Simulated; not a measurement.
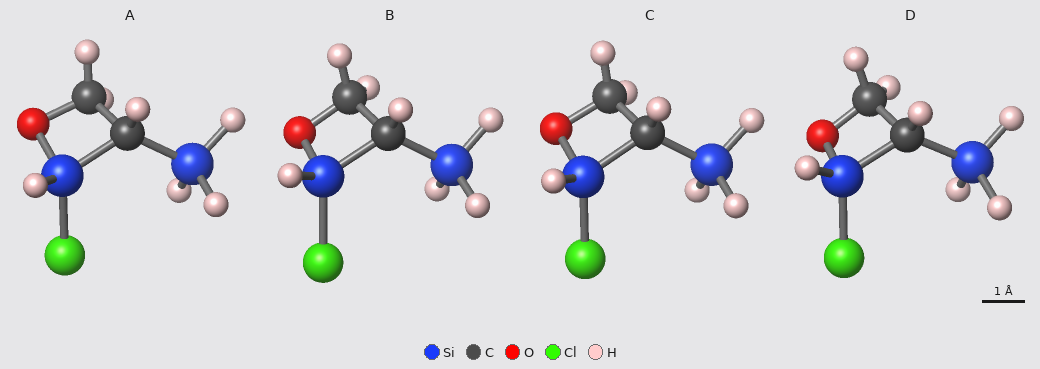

4 geometries from one relaxation of C2H7ClOSi2, in shuffled order. A ball-and-stick model, seen at a tilt.

The run prepares the start of a later molecular dynamics calculation, from a guessed geometry.

Level of theory: RKS B3LYP-D4/STO-3G. Set-up: no spin polarisation; force threshold 0.02 eV/Å; at most 40 steps.

Question: Put them in the order of the run, from the start to the converged end.

Answer: D, B, C, A. They are steps 0, 1, 3, 9, at +74.8 kJ/mol, +14.9 kJ/mol, +2.69 kJ/mol relative to the last. After 8 accepted moves (9 points after the start) the energy has fallen by 74.8 kJ/mol. The largest force component goes from 4.8 to 0.014 eV/Å. The line search rejected the trial step at point 7 of the run, counted from 0. The atom that moves furthest after the best rigid fit is an H atom (0.48 Å). By element the largest moves are H 0.48 Å, O 0.45 Å, Cl 0.31 Å, Si 0.08 Å, C 0.06 Å. Some distances before and after: O–Si 1.624 → 1.727 Å, H–Si 1.545 → 1.444 Å, Cl–Si 2.045 → 2.120 Å, C–O 1.427 → 1.502 Å. Among the angles between lasting bonds that change: Cl–Si–H 112.2° → 104.8°, O–C–H 116.3° → 110.4°, O–Si–H 110.8° → 115.9°. Among other motions, torsion angles change about C–O by about 20°. Cost: 34 s on 1 thread of Arm Neoverse V1, on a shared host, peak memory 0.14 GiB.

Limits of the set-up: STO-3G is a minimal basis, so the numbers are rough.
